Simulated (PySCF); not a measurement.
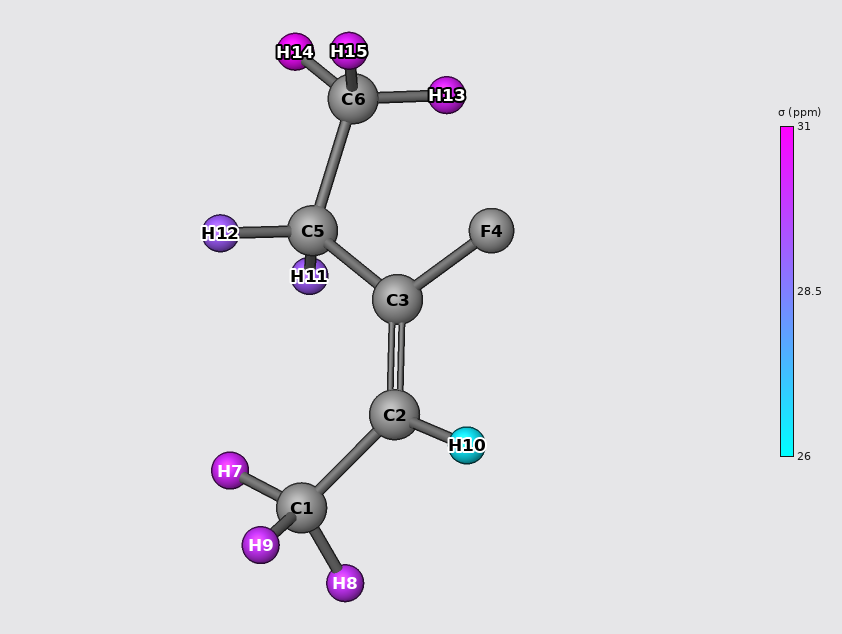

Atoms are coloured by their isotropic NMR shieldings (H only, the others grey). Geometry: an image of a reaction path computed with GFN2-xTB, not a minimum. Properties computed with GIAO PBE0/pcSseg-1 NMR shielding, non-relativistic, gas phase (PySCF 2.14.0).

List the isotropic NMR shieldings of the H atoms.

```tsv
atom	σ (ppm)
H7	30.20
H8	29.98
H9	29.99
H10	26.36
H11	29.18
H12	29.15
H13	30.34
H14	30.76
H15	30.44
```

Cost: the PBE0/pcSseg-1 NMR shielding run behind this (15 atoms in its input) took 39 s on one thread (processor not recorded).
